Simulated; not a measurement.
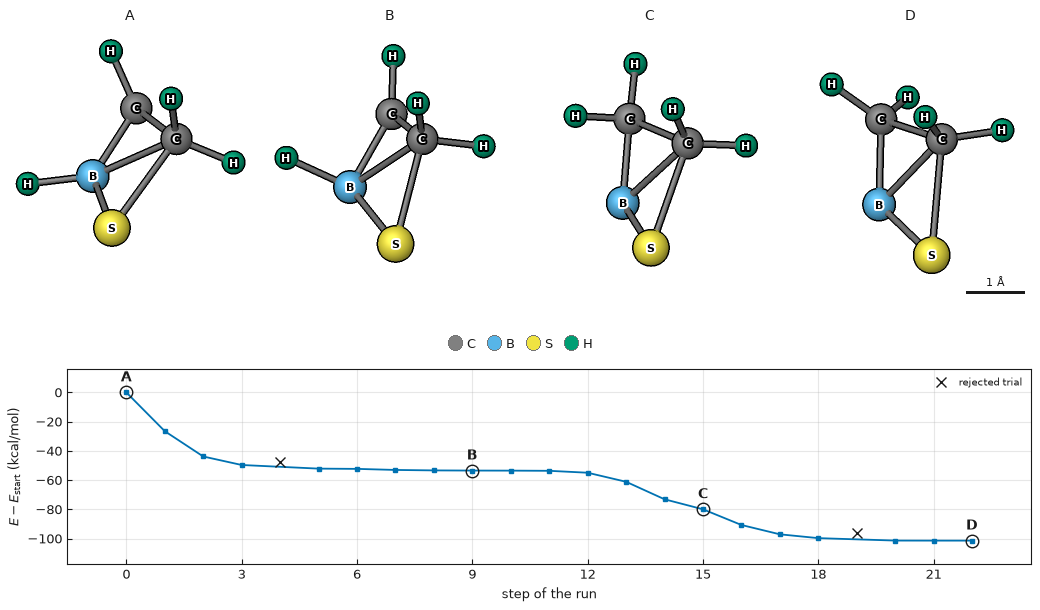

Frames of a relaxation of C$_{2}$H$_{4}$BS (charge +1), marked on the history of the run. Style: ball-and-stick. Shown at a tilt.

It is one of the separated reactants of a reaction.

Method: RKS PBE-D4/def2-SVP. Set-up: force threshold 0.03 eV/Å; at most 250 steps.

### Describe the path.

The atom that moves furthest after the best rigid fit is an H atom (1.81 Å). Largest moves by element: H 1.81 Å, S 0.87 Å, C 0.70 Å, B 0.51 Å. Among the contacts that change: C–H 2.310 → 1.107 Å, B–H 1.150 → 2.242 Å, C–S 1.968 → 2.023 Å, C–H 1.085 → 1.104 Å. New bonds form: C–H (2.31 → 1.11 Å). Bonds break: B–H (1.15 → 2.24 Å). After 20 accepted moves (22 points after the start) the energy has fallen by 101.4 kcal/mol. Largest force component: 3.7 eV/Å at the start, 0.012 eV/Å at the end. The line search rejected the trial steps at points 4, 19 of the run. From step 0 to 9: an H atom moves most (0.59 Å), energy −53.4 kcal/mol. From step 9 to 15: an H atom moves most (0.85 Å), energy −26.5 kcal/mol. From step 15 to 22: an H atom moves most (0.62 Å), energy −21.4 kcal/mol.

Time and hardware: the run behind this (8 atoms in its input) took 29 s of wall time on 2 threads of Arm Neoverse V2. The command was `dft run in.yaml --threads 2 --pin off --events-out ev --progress --plain --max-ram 4352MiB`. The host was shared with other jobs. The program was a development build.
